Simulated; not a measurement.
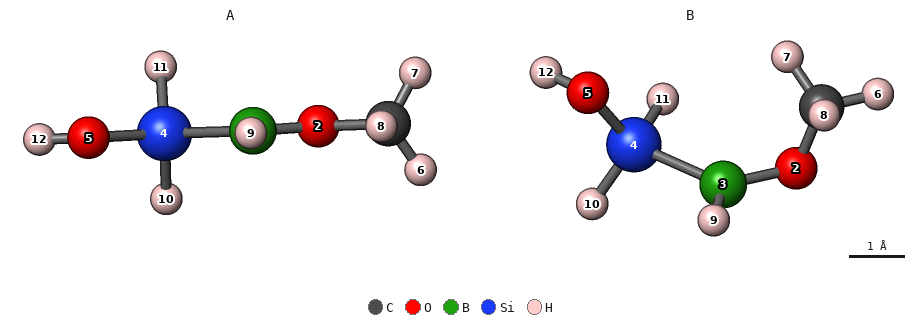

Two geometries of CH7BO2Si, drawn at one scale. One is the start of a relaxation, the other its converged end. The picture is a ball-and-stick view, seen at a tilt.

The calculation used RKS PBE0-D4/6-31G. Settings: no spin polarisation; force threshold 0.015 eV/Å; at most 40 steps.

Question: Which of the two is the end point?

Answer: Structure A is the relaxed one. The run was meant to prepare an end point of a later path (torsion) calculation, from a guessed geometry; whether the relaxed structure still is that end point isn't judged here. The atom that moves furthest after the best rigid fit is an H atom (1.66 Å). Largest moves by element: H 1.66 Å, O 1.11 Å, B 1.01 Å, C 0.58 Å, Si 0.28 Å. Near-neighbour distances that change, for instance: H–Si 1.408 → 1.516 Å, B–O 1.466 → 1.363 Å, C–O 1.360 → 1.448 Å, B–H 1.123 → 1.202 Å. Among the angles between lasting bonds that change: Si–O–H 102.7° → 122.1°, C–O–B 108.9° → 124.3°, Si–B–H 117.9° → 124.5°. Among other motions, groups turn about B–O by about 90°, C–O by about 60°, B–Si by about 60°. Over 31 accepted moves (34 points after the start) the energy falls by 40.6 kcal/mol. Largest force component: 3.2 eV/Å at the start, 0.0059 eV/Å at the end. The line search rejected the trial steps at points 9, 15, 26 of the run, counted from 0. The forces were under the threshold at step 28 (counted from 0), but the run went on from there.

Time and hardware: the PBE0-D4/6-31G relaxation behind this (12 atoms in its input) took 1.8 min of wall time on one thread of Intel Xeon Platinum 8488C (Sapphire Rapids), with a peak memory of 0.18 GiB. Command: `dft run input.yaml --threads 1 --pin off --max-ram 2048MiB --backend cpu --events-out ev --progress --plain --runs-dir out`. The host was shared with other jobs. The program was a development build.
